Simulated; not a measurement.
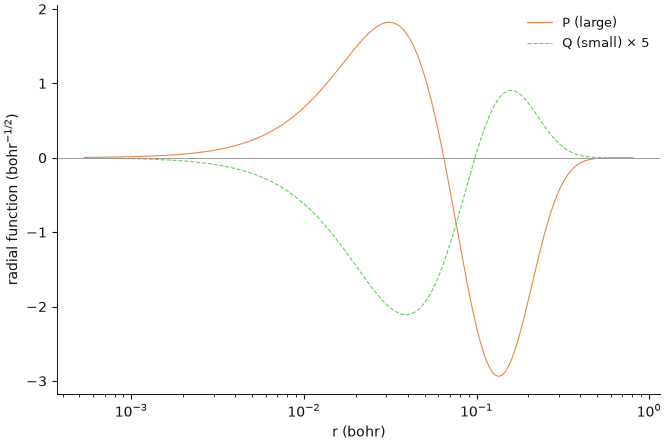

The plutonium ion Pu⁷⁵⁺; electrons: [Ar] 3d1 (open shells shared over both j by 2j + 1). Theory: Dirac Kohn-Sham, PBE, spin-unpolarised, spherical densities, point nucleus (computed with the in-house radial solver).

The plot shows the large and small radial components of the 3p3/2 spinor.

Read the plot.

The spinor has κ = −2: the large component has l = 1 and 1 radial node (r = 0.0646 bohr), the small one has l = 2. The small component carries 1.1 % of the norm; ⟨r⟩ = 0.142 bohr and the eigenvalue is −9990 eV.

Run time: the run behind this took 0.11 s on one thread (processor not recorded).
